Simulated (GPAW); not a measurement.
# Collinear magnetic orders of Fe2 W4 Fe2 001 with GPAW, part 2 of 2

Aim: find out whether Fe2 W4 Fe2 001 carries moments, and which collinear order costs least.

GPAW 26.7.0; PBE; plane waves with GPAW's PAW setups, scalar-relativistic.

So far. Step 2 (Start 1: ferro ++++): After 53 cycles the largest moment stands at 2.78 μB.

## 3. Run 2 (antiferro ++--)

An opposed order shows whether the pairs that it reverses prefer unlike signs.

File order2.py:

```python
import json
import numpy as np
from ase import Atoms
from ase.parallel import paropen, parprint
from gpaw import GPAW

atoms = Atoms(['Fe', 'Fe', 'W', 'W', 'W', 'W', 'Fe', 'Fe'],
    cell=[[3.165, 0.0, 0.0],
         [0.0, 3.165, 0.0],
         [0.0, 0.0, 21.863011]],
    scaled_positions=[[0.0, 0.0, 0.274436],
         [0.5, 0.5, 0.328316],
         [0.0, 0.0, 0.391442],
         [0.5, 0.5, 0.463814],
         [0.0, 0.0, 0.536186],
         [0.5, 0.5, 0.608558],
         [0.0, 0.0, 0.671684],
         [0.5, 0.5, 0.725564]],
    pbc=True,
    magmoms=[2.6, 2.6, 0.0, 0.0, 0.0, 0.0, -2.6, -2.6])
atoms.calc = GPAW(mode={'name': 'pw', 'ecut': 450},
    xc='PBE',
    kpts={'size': (20, 20, 1), 'gamma': True},
    occupations={'name': 'fermi-dirac', 'width': 0.05},
    convergence={'density': 1e-05, 'energy': 1e-05},
    maxiter=200,
    mixer={'name': 'pulay', 'beta': 0.03, 'nmaxold': 8, 'weight': 100},
    symmetry={'tolerance': 1e-4},
    txt='order2.txt')
e = atoms.get_potential_energy(force_consistent=True)
res = {'free_energy': e, 'energy_sigma0': atoms.get_potential_energy(), 'fermi_energy': atoms.calc.get_fermi_level()}
res['moments'] = atoms.get_magnetic_moments().tolist()
res['total'] = atoms.get_magnetic_moment()
parprint('site moments (muB):', np.round(res['moments'], 3))
parprint(f"total moment: {res['total']:.3f} muB")
parprint(f'free energy: {e:.6f} eV')
atoms.calc.write('order2.gpw')
with paropen('results.json', 'w') as f:
    json.dump(res, f)
```

Launch:

```
$ OMP_NUM_THREADS=1 mpirun -n 4 gpaw python order2.py > order2.log
```

Numbers of over 12 decimals in the logs are rounded to 6 here.

Log:

```text
site moments (muB): [ 2.769  1.87  -0.223  0.021 -0.021  0.223 -1.87  -2.769]
total moment: -0.000 muB
free energy: -78.434359 eV

--- order2.txt ---
Input parameters:
  mode=PW(ecut=450),
  convergence={'density': 1e-05, 'energy': 1e-05},
  kpts=MonkhorstPack(size=(20, 20, 1), gamma=True),
  maxiter=200,
  mixer=Pulay(name='pulay', nmaxold=8, beta=0.03, weight=100, sigma=0.015, g_ss=None),
  occupations=Occupations(name='fermi-dirac', width=0.05),
  symmetry=Symmetry(tolerance=0.0001),
  xc=XC(name='PBE')

Diagonalizing LCAO Hamiltonian
Converting LCAO to pw mode
   .-------.
  /|       |
 * |       |
 | |       |
 | |       |
 | |       |
 | |       |
 | |       |
 | |  Fe   |
 | |       |
 | |       |
 Fe|       |
 | |  W    |
 | |       |
 | |       |
 W |  W    |
 | |       |
 | |       |
 W |       |
 | |  Fe   |
 | |       |
 | |       |
 Fe|       |
 | |       |
 | |       |
 | |       |
 | |       |
 | .-------.
 |/       /
 *-------*

Atoms  # Å, Bohr magnetons
|   | symbol |        x |        y |         z |    initial magnetic moments |
|---|--------|----------|----------|-----------|-----------------------------|
| 0 |     Fe | 0.000000 | 0.000000 |  5.999997 | ( 0.0000,  0.0000,  2.6000) |
| 1 |     Fe | 1.582500 | 1.582500 |  7.177976 | ( 0.0000,  0.0000,  2.6000) |
| 2 |      W | 0.000000 | 0.000000 |  8.558101 | ( 0.0000,  0.0000,  0.0000) |
| 3 |      W | 1.582500 | 1.582500 | 10.140371 | ( 0.0000,  0.0000,  0.0000) |
| 4 |      W | 0.000000 | 0.000000 | 11.722640 | ( 0.0000,  0.0000,  0.0000) |
| 5 |      W | 1.582500 | 1.582500 | 13.304910 | ( 0.0000,  0.0000,  0.0000) |
| 6 |     Fe | 0.000000 | 0.000000 | 14.685035 | ( 0.0000,  0.0000, -2.6000) |
| 7 |     Fe | 1.582500 | 1.582500 | 15.863014 | ( 0.0000,  0.0000, -2.6000) |

Unit cell  # Å
| periodic |        x |        y |         z |   lengths |    angles |
|----------|----------|----------|-----------|-----------|-----------|
|      yes | 3.165000 | 0.000000 |  0.000000 |  3.165000 | 90.000000 |
|      yes | 0.000000 | 3.165000 |  0.000000 |  3.165000 | 90.000000 |
|      yes | 0.000000 | 0.000000 | 21.863011 | 21.863011 | 90.000000 |

Number of symmetries: 8

BZ-sampling:
  Number of BZ points: 400
  Number of IBZ points: 66

  Monkhorst-Pack size: [20, 20, 1]
  Monkhorst-Pack shift: [0.025, 0.025, 0.0]

Plane wave coefficients: 4809
Cutoff: 450.000000 eV

Spin-components: 2 (collinear spins)
Bands:           57
Projectors:      48
Spin-degeneracy: 1
Datatype:        complex128

Parallelization:
  kpt:    4
  domain: 1
  band:   1

Density:
  Valence electrons: 88.0
  Components: 2
  Grid points: [ 16  16 108]
  Charge: 0.0  # |e|

Potential:
  Grid points: [ 16  16 108]

[... setups left out ...]
Reference energy: -1893564.505020  # eV

eigensolver:
  PPCG
  Converge bands: occupied
  niter=2

density mixing:
  Pulay-Mixer
  Linear mixing parameters: 0.03
  Old densities: 8
  Fourier metric: weight=100, sigma=0.015

occupation numbers:
  Fermi-Dirac:
    width: 0.0500  # eV

poisson solver:
  ecut: 3600.000000  # eV

xc functional:
  name: PBE with 2 nearest neighbor stencil

convergence criteria:
- Maximum integral of absolute [dens]ity change: 1e-05 electrons / valence electron
- Maximum [total energy] change in last 3 cyles: 1e-05 eV / valence electron
- Maximum integral of absolute [eigenst]ate change: 4e-08 eV^2 / valence electron
maximum number of iterations: 200

SCF iterations
|iter     |      energy | eigst |  dens |  magmom |
|---------|-------------|-------|-------|---------|
|iter:   1|       0s |  -81.151998 | +0.24 |       |  -0.0000|
|iter:   2|      13s |  -80.226993 | -1.19 | -0.94 |  -0.0000|
|iter:   3|      26s |  -79.746344 | -1.89 | -1.02 |  +0.0000|
|iter:   4|      38s |  -79.280457 | -2.09 | -1.06 |  -0.0000|
|iter:   5|      51s |  -78.206614 | -0.73 | -1.10 |  +0.0000|
|iter:   6|      63s |  -78.300027 | -1.80 | -1.31 |  +0.0000|
|iter:   7|      76s |  -78.336776 | -1.78 | -1.29 |  +0.0000|
|iter:   8|      88s |  -78.177721 | -1.78 | -1.41 |  -0.0000|
|iter:   9|     101s |  -78.262392 | -2.39 | -1.55 |  +0.0000|
|iter:  10|     114s |  -78.322815 | -2.13 | -1.60 |  -0.0001|
[... 38 iterations left out ...]
|iter:  49|     562s |  -78.398966c| -8.27c| -4.68 |  -0.0000|
|iter:  50|     567s |  -78.398966c| -8.25c| -4.73 |  -0.0000|
|iter:  51|     573s |  -78.398966c| -8.63c| -4.76 |  -0.0000|
|iter:  52|     578s |  -78.398967c| -8.32c| -4.79 |  -0.0000|
|iter:  53|     584s |  -78.398967c| -8.56c| -4.90 |  -0.0000|
|iter:  54|     589s |  -78.398967c| -8.87c| -4.92 |  -0.0000|
|iter:  55|     595s |  -78.398967c| -9.15c| -4.93 |  -0.0000|
|iter:  56|     600s |  -78.398967c| -9.00c| -4.93 |  -0.0000|
|iter:  57|     605s |  -78.398967c| -8.86c| -4.99 |  -0.0000|
|iter:  58|     611s |  -78.398967c| -8.91c| -5.07c|  -0.0000|

Converged in 58 steps
Energy contributions relative to reference atoms: (reference = -1893564.505020)

Energy contributions:
  Kinetic:          48.248349
  Coulomb:         -51.500391
  Zero:              0.483044
  External:          0.000000
  Xc:              -75.594577
  Entropy:          -0.070784
  Spinorbit:         0.000000
  ----------------------------
  Free energy:     -78.434359
  Extrapolated:    -78.398967

dipole moment: (-39.062322, -39.062322, -0.000344)  # |e|*Ang

Total magnetic moment: (0.000000, 0.000000, -0.000000)

Local magnetic moments
|        x |        y |         z |
|----------|----------|-----------|
| 0.000000 | 0.000000 |  2.768732 |  # Fe   0
| 0.000000 | 0.000000 |  1.869705 |  # Fe   1
| 0.000000 | 0.000000 | -0.223193 |  # W    2
| 0.000000 | 0.000000 |  0.021121 |  # W    3
| 0.000000 | 0.000000 | -0.021121 |  # W    4
| 0.000000 | 0.000000 |  0.223193 |  # W    5
| 0.000000 | 0.000000 | -1.869705 |  # Fe   6
| 0.000000 | 0.000000 | -2.768733 |  # Fe   7

Fermi level: 4.576
Eigenvalues  # (at kpt = [-0.000, -0.000, 0.000])
| band index |      eig [eV] | occ [0-1] |      eig [eV] | occ [0-1] |
|------------|---------------|-----------|---------------|-----------|
|          0 |       -69.361 |     1.000 |       -69.361 |     1.000 |
|        ... |               |           |               |           |
|         37 |         3.466 |     1.000 |         3.466 |     1.000 |
|         38 |         3.553 |     1.000 |         3.553 |     1.000 |
|         39 |         3.751 |     1.000 |         3.751 |     1.000 |
|         40 |         3.751 |     1.000 |         3.751 |     1.000 |
|         41 |         4.064 |     1.000 |         4.064 |     1.000 |
|         42 |         4.185 |     1.000 |         4.185 |     1.000 |
|         43 |         4.185 |     1.000 |         4.185 |     1.000 |
|         44 |         4.257 |     0.998 |         4.257 |     0.998 |
|         45 |         4.625 |     0.270 |         4.625 |     0.270 |
|         46 |         4.907 |     0.001 |         4.907 |     0.001 |
|         47 |         4.907 |     0.001 |         4.907 |     0.001 |
|         48 |         5.233 |     0.000 |         5.233 |     0.000 |
|         49 |         5.372 |     0.000 |         5.372 |     0.000 |
|         50 |         5.475 |     0.000 |         5.475 |     0.000 |
|         51 |         6.021 |     0.000 |         6.021 |     0.000 |
|         52 |         6.021 |     0.000 |         6.021 |     0.000 |
|        ... |               |           |               |           |
|         56 |         7.559 |     0.000 |         7.559 |     0.000 |

No gap
No difference between direct/indirect transitions
```

It took 11 min on 4 MPI ranks of Arm Neoverse V2, shared host; peak memory 1.6 GiB.

Spin moment in the augmentation sphere by atom:

```tsv
atom	spin moment in the augmentation sphere (μB)
Fe1	2.77
Fe2	1.87
W3	-0.22
W4	0.02
W5	-0.02
W6	0.22
Fe7	-1.87
Fe8	-2.77
```

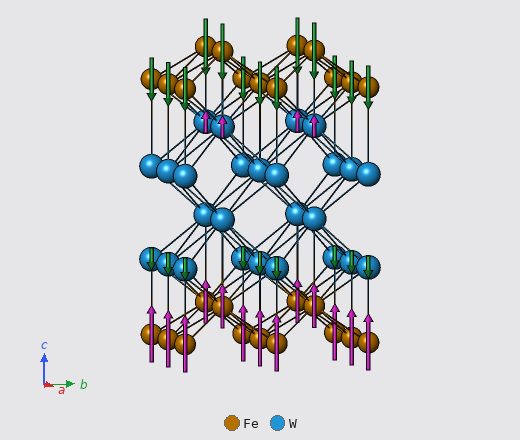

Spin moment in the augmentation sphere as arrows, the longest 2.77 μB. Up and down stand for the sign. Arrows give size and sign along the axis of quantisation, drawn up and down the page. Each arrow also spans its atom, so small moments look longer than they are. The two directions have two colours. 2×2×1 cells are drawn. Some periodic images of atoms are drawn too.

Numbers from this step:

```
magnetization : 0 μB
final state   : antiferromagnetic
```

It lies 8.83 meV a seeded atom under the first start, and its largest moment is 2.77 μB against 2.78 μB.

## 4. Ranking

These are free energies at a smearing of 0.05 eV, so its entropy term is in the differences. They are divided by the number of seeded atoms, so that cells of unlike size compare.

Orders:

```tsv
start	final state	typed order kept	energy over the lowest (meV a seeded atom)	largest site moment (μB)	net moment (μB a primitive cell)	mesh matched	CPU time (s)
ferro ++++	ferromagnetic	yes	8.827	2.784	8.812	yes	2665
antiferro ++--	antiferromagnetic	yes	0	2.769	0	yes	2523
```

## 5. What came out

| Property | Result |
| --- | --- |
| lowest state found | antiferromagnetic (typed antiferro ++--) |
| largest site moment | 2.77 μB |
| next state | ferromagnetic, 8.83 meV a seeded atom higher |

The lowest state found is antiferromagnetic, reached from the start antiferro ++--, with moments up to 2.77 μB. The next state costs 8.8 meV a seeded atom. Only 2 starts are shown; other collinear patterns, canted and longer-period orders are not.

[Logs and program files are shortened in this print: banners, set-up blocks, solver, clock and traceback lines can be left out without a mark of their own.]

[Logs are printed without paths, hosts, clocks, repeated set-up lines and the standing remarks that a program may print on its own settings, such as how far it seeks lower states.]

[Hosts, paths, dates, database ids (printed as entryN), source tags and the programs' standing remarks are cut or masked in the printed files.]

[Where a cell is said to come from a database of computed structures, the database is the Materials Project.]
